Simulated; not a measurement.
# Cu/hBN/Ni: predicting the conductance of a thicker barrier

How it was computed: unnamed code, plane waves with PAW datasets, PBE. Interfaces are relaxed in a short slab (with D3(BJ) where the barrier is layered), set between ideal electrode layers that go on as semi-infinite leads, and the zero-bias conductance G at 300 K comes from T(E) on a typed mesh. The error is the largest of the program's estimates from energy step, mesh, the leads' potential steps and neutrality; its separate bound for narrow resonances between the energies solved isn't counted and can be far larger. The lower electrode is Cu (fcc 111), the upper Ni (fcc 111) and the barrier hBN (sheets), on a net of side 2.567 Å; d is the distance between the electrodes' last planes. The runs are spin-polarised, with magnetic electrodes parallel.

What is known so far:

```
planes in the barrier  d (Å)  G (S/m²)  error (%)  lead step (meV)
                    1   4.88   2.35e14          8               21
                    3  11.37   4.67e11          5               19
                    5  17.86    1.23e9          7               19
```

Q: A further run has 7 planes, d = 24.34 Å. Fit G ∝ exp(−βd) to the rows shown and predict its conductance.

Working: Take y = ln G: 33.09, 26.87 and 20.93. The means are d = 11.37 Å and y = 26.97; Σ(Δd Δy) = −78.91 and Σ(Δd)² = 84.24, so the slope is −0.937 Å⁻¹ (β = 0.937 Å⁻¹). At d = 24.34 Å, y = 26.97 − 0.937 × 12.97 = 14.82, or G = 2.72e6 S/m².

Check: The run gave 3.83e6 S/m², with an error estimate of 9 % and a lead step of 19 meV. The prediction is 0.711 times that, too low by 29 %. Step by step the slopes are 0.96, 0.91 and 0.89 Å⁻¹, falling with thickness. How much of this is a real bend and how much error of the rows wasn't traced.

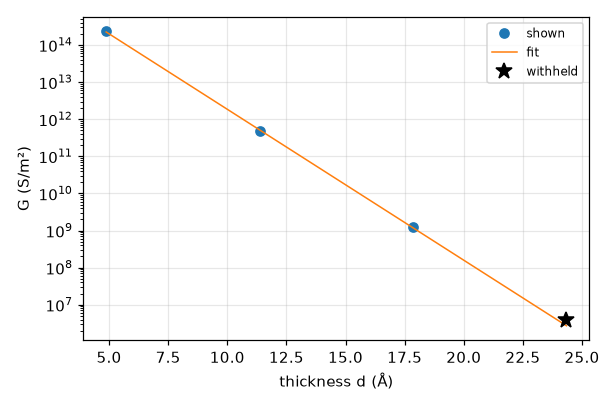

Fit and withheld run.

Caveats: The interfaces are ideal, one cell wide, strained to a common net and relaxed from one registry with their symmetry kept. PBE's gaps are too small, so true decay constants are likely larger where the Fermi level lies deep in a gap. No spin-orbit coupling, phonons, disorder or image charges enter. The rows shown are chosen by tests on error estimates (under 100 to 120 %), lead steps (under 150 meV, though the program warns over 25), intact interfaces and, for fits, a steady trend in the rows shown; the data set holds 414 series of this kind, and not all pass.

Wall times in the study that this comes from, which may hold more runs than are used here (cutoff 420 eV), all on 4 threads of Arm Neoverse V1, shared host:

| run | level | formula | atoms | k-mesh | wall time |
| --- | --- | --- | --- | --- | --- |
| cell relaxation | PBE+D3(BJ) | Cu | 3 | 18×18×5 | 17 s |
| cell relaxation | PBE+D3(BJ), spin-polarised | Ni | 3 | 18×18×5 | 28 s |
| relaxation of atoms | PBE+D3(BJ), spin-polarised | Cu4Ni4B3N3 | 14 | 12×12×1 | 5.2 min |
| SCF and transmission | PBE, spin-polarised | Cu8Ni13BN | 23 | 12×12×1 | 8.2 min |
| SCF and transmission | PBE, spin-polarised | Cu8Ni13B3N3 | 27 | 12×12×1 | 10 min |
| SCF and transmission | PBE, spin-polarised | Cu8Ni13B5N5 | 31 | 12×12×1 | 11 min |
| SCF and transmission | PBE, spin-polarised | Cu8Ni13B7N7 | 35 | 12×12×1 | 14 min |

[Logs are printed without paths, hosts, clocks, repeated set-up lines and the standing remarks that a program may print on its own settings, such as how far it seeks lower states.]
